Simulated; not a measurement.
# Ta2Ni: a trial structure relaxed

Where does Ta2Ni go from the start given, AlB2 type (P6/mmm, No. 191)?

Program: an electronic-structure code. Level of theory: DFT PBE, scalar-relativistic, plane waves, PAW. These are calculated values, not measurements.

## Step 1: The system as given

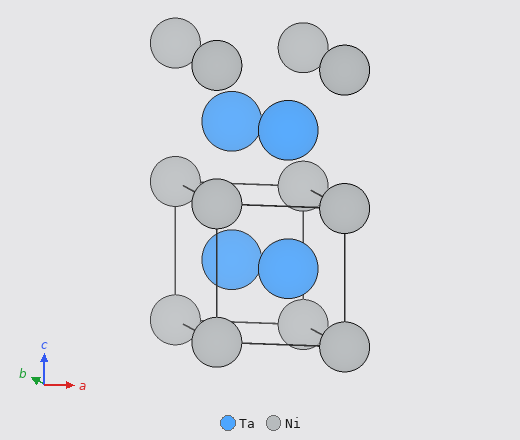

Start, viewed slightly off an axis; tantalum blue, nickel light grey. 1×1×2 cells are drawn. Atoms on the faces are drawn again on the opposite ones.

Structure file:

```xyz
3
Lattice="3.6970 0.0000 0.0000 -1.8485 3.2017 0.0000 0.0000 0.0000 3.9918" Properties=species:S:1:pos:R:3 pbc="T T T"
Ta    0.0000    2.1345    1.9959
Ta    1.8485    1.0672    1.9959
Ni    0.0000    0.0000    0.0000
```

This is candidate A: AlB2 type (P6/mmm, No. 191).

## Step 2: Quick check of gap, pressure and forces (candidate A)

File input.yaml:

```yaml
crystal:
  lattice:
    - [3.6969790078, 0.0, 0.0]
    - [-1.8484895039, 3.201677738, 0.0]
    - [0.0, 0.0, 3.9917547426]
  atoms:
    - { symbol: Ta, position: [0.3333333333, 0.6666666667, 0.5] }
    - { symbol: Ta, position: [0.6666666667, 0.3333333333, 0.5] }
    - { symbol: Ni, position: [0.0, 0.0, 0.0], spin: 2.0 }
basis:
  ecutwfc: 420
kpoints:
  mp_grid: { grid: [6, 6, 4] }
hamiltonian:
  xc: pbe
scf:
  occupations: { method: gaussian, width: 0.1 }
  lower_state_search: "off"
output:
  forces: true
  stress: true
  eigenvalues: true
  populations: true
magnetization:
  spin_polarized: true
```

Started as:

```
$ dft run input.yaml --threads 1 --pin off --max-ram 2560MiB --backend cpu --events-out ev --progress --plain --runs-dir out
```

What it wrote, cut to the lines that bear on the results:

```text
[...]
SCF converged after 22 iterations
Magnetization: 0.0001 μB (22.0001 up, 21.9999 down)
Absolute magnetization: 0.0001 μB (∫|ρ↑−ρ↓|, with the PAW one-centre terms)
Spin contamination: 0.0000 ħ² per cell (⟨S²⟩ above its minimum at these occupations)
Per-site moments (μB) at R_I (Å): [(1.2737895440944222e-5, 0.8804613779517309), (1.2737895440934927e-5, 0.8804613779517309), (6.405573584645284e-5, 1.205418668302767)]
Free energy (F): -25695.261432 eV
[...]
E sigma→0 (E₀):  -25695.249783 eV
Entropy (-TS):   -0.023299 eV (-7.766 meV/atom)
Fermi energy:    17.960578 eV
[...]
--- Forces (eV/Å), atoms counted from 1 ---
  atom   1  Ta     0.00000000     0.00000000     0.00000000
  atom   2  Ta     0.00000000    -0.00000000    -0.00000000
  atom   3  Ni    -0.00000000     0.00000000     0.00000000
[...]
--- Stress (GPa, compression-positive) ---
       93.784357      -0.000000      -0.000000
        0.000000      93.784357      -0.000000
       -0.000000      -0.000000     -27.265730
  P = ⅓ Tr σ = 53.4343 GPa (534.343 kbar)
--- Band table (eV; the first three rows and the last of 42) ---
[...]
--- Löwdin populations: 3 sites ---
  site symbol       q [e]    m [muB]
     0     Ta     13.1193     0.0000
     1     Ta     13.1193     0.0000
     2     Ni     17.5041     0.0001
  spilling = 0.005850 (of n_electrons = 44.000000)
```

Wall time 7.9 s (1 thread of Intel Xeon Platinum 8488C (Sapphire Rapids), shared host); peak memory 0.37 GiB.

Per atom:

```
atom  Löwdin electrons
 Ta1             13.12
 Ta2             13.12
 Ni3             17.50
```

The Löwdin counts miss 0.26 of the 44 electrons, which the atomic orbitals do not span, so they are no charges.

Read-out: pressure 53.4 GPa, largest force 0.00 eV/Å, gap on this mesh none (metal). Stress or forces are large, so a loose relaxation on a coarse mesh comes first.

(Continued in part 2 of 4.)
